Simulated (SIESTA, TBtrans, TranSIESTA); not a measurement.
# Transport through 5 atomic layers of Ge(001), Ge-terminated, between Au(100) leads (relaxed at zero bias, lead layers held), part 2 of 5

Aim: how much does the transmission of 5 atomic layers of Ge(001), Ge-terminated, between Au(100) leads (relaxed at zero bias, lead layers held) hang on the level of theory, and what does each level cost? The current runs along the third cell vector; the first and last atoms are layers of the leads.

SIESTA 5.4.2, TranSIESTA 5.4.2 and TBtrans 5.4.2; PBE, numerical atomic orbitals (DZP), PseudoDojo norm-conserving files converted to PSML; other levels are named step by step (the session's first sound run).

So far. Step 2 (Relaxing the channel): The path lists 13 of the run's 14 geometries; the energy of the last one is missing from the table. From the first geometry to the last the energy changes by -0.280 eV.

## Step 3: One principal layer of the lead

This step: PBE, numerical atomic orbitals (DZP), PseudoDojo norm-conserving files converted to PSML; periodic bulk run (SIESTA 5.4.2).

System of this step: principal layer of the lead. The cell holds 8 atoms: 8 Au. Cell: a = 4.170 Å, b = 4.170 Å, c = 8.340 Å, α = 90.0°, β = 90.0°, γ = 90.0°. The structure's axis is c.

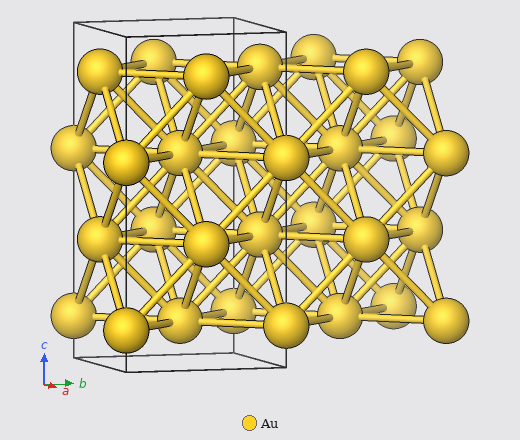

The cell of this step (gold yellow). 1×2×1 cells are drawn. Some periodic images of atoms are drawn too.

First the electrode alone: a periodic run of one principal layer, saved for the self-energies. Its Fermi level is the reference for all that follows.

File ELEC.fdf:

```
SystemLabel ELEC
NumberOfAtoms 8
NumberOfSpecies 2
%block ChemicalSpeciesLabel
  1 79 Au
  2 32 Ge
%endblock ChemicalSpeciesLabel
LatticeConstant 1.0 Ang
%block LatticeVectors
  4.170000 0.000000 0.000000
  0.000000 4.170000 0.000000
  0.000000 0.000000 8.340000
%endblock LatticeVectors
AtomicCoordinatesFormat Ang
%block AtomicCoordinatesAndAtomicSpecies
  0.000000 0.000000 1.042500 1
  2.085000 2.085000 1.042500 1
  2.085000 0.000000 3.127500 1
  0.000000 2.085000 3.127500 1
  0.000000 0.000000 5.212500 1
  2.085000 2.085000 5.212500 1
  2.085000 0.000000 7.297500 1
  0.000000 2.085000 7.297500 1
%endblock AtomicCoordinatesAndAtomicSpecies
XC.Functional GGA
XC.Authors PBE
PAO.BasisSize DZP
PAO.EnergyShift 0.01 Ry
PAO.SplitNorm 0.15
Mesh.Cutoff 300 Ry
ElectronicTemperature 300 K
Spin non-polarized
MaxSCFIterations 200
SCF.MustConverge true
SCF.DM.Tolerance 0.0001
SCF.H.Tolerance 0.001 eV
SCF.Mixer.Method Pulay
SCF.Mixer.Weight 0.05
SCF.Mixer.History 10
WriteMullikenPop 1
%block kgrid.MonkhorstPack
  6 0 0 0.0
  0 6 0 0.0
  0 0 12 0.0
%endblock kgrid.MonkhorstPack
Diag.ParallelOverK true
TS.HS.Save true
TS.DE.Save true
```

The run is started by

```console
$ OMP_NUM_THREADS=1 mpirun -n 4 siesta ELEC.fdf > dzp.lead.out
```

Output:

```text
[set-up: chosen lines alone; mixer, timer, moment and ruler lines and repeats of a warning are left out throughout]
                           *  WELCOME TO SIESTA  *
reinit: Reading from file ELEC.fdf
reinit: System Label: ELEC
Semicore shell(s) with  8 electrons included in the valence for Au
Semicore shell(s) with 10 electrons included in the valence for Ge
%block PAO.Basis                 # Define Basis set
# WARNING: This information might be incomplete!
Au                    5                    # Species label, number of l-shells
 n=5   0   1                         # n, l, Nzeta
   2.437
   1.000
 n=6   0   2                         # n, l, Nzeta
   6.130      4.444
   1.000      1.000
 n=5   1   1                         # n, l, Nzeta
   2.867
   1.000
 n=6   1   1                         # n, l, Nzeta
   6.130
   1.000
 n=5   2   2                         # n, l, Nzeta
   4.668      3.122
   1.000      1.000
Ge                    4                    # Species label, number of l-shells
 n=4   0   2                         # n, l, Nzeta
   5.264      3.748
   1.000      1.000
 n=4   1   2                         # n, l, Nzeta
   6.996      5.083
   1.000      1.000
 n=3   2   1                         # n, l, Nzeta
   2.782
   1.000
 n=4   2   1                         # n, l, Nzeta
   6.996
   1.000
%endblock PAO.Basis
siesta: System type = bulk
initatomlists: Number of atoms, orbitals, and projectors:      8   152   200
redata: Spin configuration                          = none
redata: Mesh Cutoff                                 =   300.0000 Ry
redata: Max. number of SCF Iter                     =      200
Total number of electrons:   152.000000
siesta: k-grid: Number of k-points = 240
Attempting to read DM from file... Failed...
InitMesh: MESH = 48 x 48 x 90 = 207360
InitMesh: Mesh cutoff (required, used) =   300.000   321.851 Ry
[...]
iscf     Eharris(eV)        E_KS(eV)     FreeEng(eV)     dDmax    Ef(eV) dHmax(eV)
   scf:    1   -32185.910798   -32225.055074   -32225.065596  1.796731  0.693016 11.990292
   scf:    2   -32236.641173   -32230.953244   -32230.963551  0.103014  0.419524 10.613905
   scf:    3   -32260.927681   -32251.847213   -32251.854933  0.662901 -1.443272  0.136670
   scf:    4   -32251.781225   -32251.820534   -32251.828362  0.018868 -1.514937  0.263518
   scf:    5   -32251.868657   -32251.850413   -32251.858054  0.016492 -1.559256  0.049754
   scf:    6   -32251.846700   -32251.849534   -32251.857133  0.007368 -1.545263  0.079564
   scf:    7   -32251.851424   -32251.850924   -32251.858540  0.005021 -1.556453  0.006072
mix: Pulay -- inversion failed, > SVD [rank/size] 4 / 6
   scf:    8   -32251.850933   -32251.850933   -32251.858547  0.000454 -1.555685  0.001430
   scf:    9   -32251.850932   -32251.850932   -32251.858547  0.000003 -1.555665  0.001424
   scf:   10   -32251.850932   -32251.850932   -32251.858547  0.000007 -1.555657  0.001343
   scf:   11   -32251.850932   -32251.850932   -32251.858547  0.000006 -1.555649  0.001265
   scf:   12   -32251.850932   -32251.850932   -32251.858548  0.000097 -1.555519  0.000104
SCF Convergence by DM+H criterion
max |DM_out - DM_in|         :     0.0000974670
max |H_out - H_in|      (eV) :     0.0001039716
SCF cycle converged after 12 iterations
[...]
siesta: E_KS(eV) =           -32251.8509
[...]
Max    0.027535    constrained
[...]
siesta: Final energy (eV):
siesta:  Band Struct. =   -5007.516818
siesta:       Kinetic =    9241.665178
siesta:       Hartree =    5919.500859
siesta:         Edftu =       0.000000
siesta:       Eso     =       0.000000
siesta:    Ext. field =       0.000000
siesta:         Exch. =   -5336.336898
siesta:         Corr. =    -329.981047
siesta:     Bulk bias =       0.000000
siesta:   Exch.-corr. =   -5666.317945
siesta:  Ion-electron =  -22022.385210
siesta:       Ion-ion =  -19724.313815
siesta:       Ekinion =       0.000000
siesta: D3 dispersion =       0.000000
siesta:         Total =  -32251.850932
siesta:         Fermi =      -1.555519
[...]
WARNING: BASIS_ENTHALPY and BASIS_HARRIS_ENTHALPY files are deprecated. They will be removed in future releases.
[...]
Mulliken Atomic Populations:
Atom #   charge [q] valence [e]  Species
     1     0.000000   19.000000  Au
     2     0.000000   19.000000  Au
     3    -0.000000   19.000000  Au
     4     0.000000   19.000000  Au
     5    -0.000000   19.000000  Au
     6     0.000000   19.000000  Au
     7    -0.000000   19.000000  Au
     8    -0.000000   19.000000  Au
--------------------
 Total     0.000000
[...]
Job completed
Job completed
```

Wall time 20 s (4 MPI ranks of Arm Neoverse V1, shared host); peak memory 0.74 GiB.

This step gave:

```
free energy                                    : -32251.8585 eV
Fermi energy                                   : -1.556 eV
orbitals                                       : 152
largest coupling past the next principal layer : 0 eV
```

SIESTA lists orbital radii in bohr. The longest on the lead's atoms, 6.13 bohr, is 3.24 Å, so two such orbitals overlap up to 6.49 Å; the nearest atoms of layers two apart are 10.63 Å apart. The projectors of the pseudopotentials let the Hamiltonian reach a little farther than the overlap.

A principal layer may touch only the next one. The stored Hamiltonian has no element past the next layer.

(Part 2 of 5 ends here.)

[Logs are printed without paths, hosts, clocks, repeated set-up lines and the standing remarks that a program may print on its own settings, such as how far it seeks lower states.]

[Hosts, paths, dates, database ids (printed as entryN), source tags and the programs' standing remarks are cut or masked in the printed files.]

[The hand estimate by Mott's formula is printed only where it lies within 25 % of the full integral.]
